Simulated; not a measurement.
# The potential step between two gates: 2H-MoTe2 3 layers, 2H (AA')

Two oppositely charged gates put a neutral stack in a displacement field D. The voltage between them is D/ε₀ times an electrical distance, shorter than the real one because the stack screens.

**Method.** Plane waves with PAW datasets (the program's set soft_1), PBE-D3(BJ); isolated slab, charged sheets 5 Å from the outer atoms behind model barriers, atoms held. Voltages count from the uncharged case.

| run | D/ε₀ (V/nm) | step in an electron's potential, upper less lower gate (eV) |
| --- | --- | --- |
| run 1 | −1.810 | −1.537 |
| run 2 | 0.000 | 0.000 |
| run 3 | 0.905 | 0.768 |
| run 4 | 1.810 | 1.536 |
| run 5 | 2.714 | 2.304 |
| run 6 | 3.619 | ? |

Q: Estimate the withheld value from the rows shown.

A least-squares line through the 5 rows shown has slope 0.8490 and intercept −0.0003; no row lies more than 0.001 eV off it. The size of the slope, 0.849 nm, is the electrical distance; the sheets are 2.734 nm apart, and screening reaches beyond the outer atoms. At 3.619 it gives 0.8490 × 3.619 + (−0.0003) = 3.072 eV, beyond the rows fitted. Rounding and scatter of the rows alone allow about ±0.001 eV there.

The run itself gives 3.071 eV: a miss of −0.001 eV, or 0.0 % of the value. Screening stays linear to within 1 % over this range.

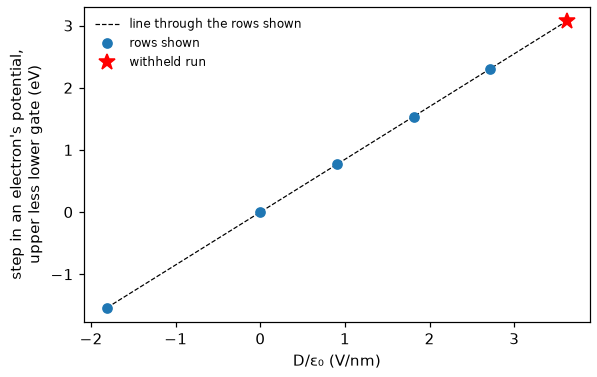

The fit and the withheld run.

**Limits.** The gates are model sheets, not atoms. Spin-orbit coupling is left out, which changes the bands of elements this heavy.

Measured cost of this study's runs, whether or not they are used above (PBE-D3(BJ), Te2Mo, 9 atoms, cutoff 420 eV), all on 4 threads of Arm Neoverse V1, shared host:

| run | k-mesh | runs | wall time |
| --- | --- | --- | --- |
| cell relaxation | 12×12×1 | 1 | 5.9 min |
| SCF, bands and DOS | 24×24×1 | 3 | 4.9 to 5.1 min each |
| SCF and bands | 24×24×1 | 3 | 4.9 to 5.2 min each |
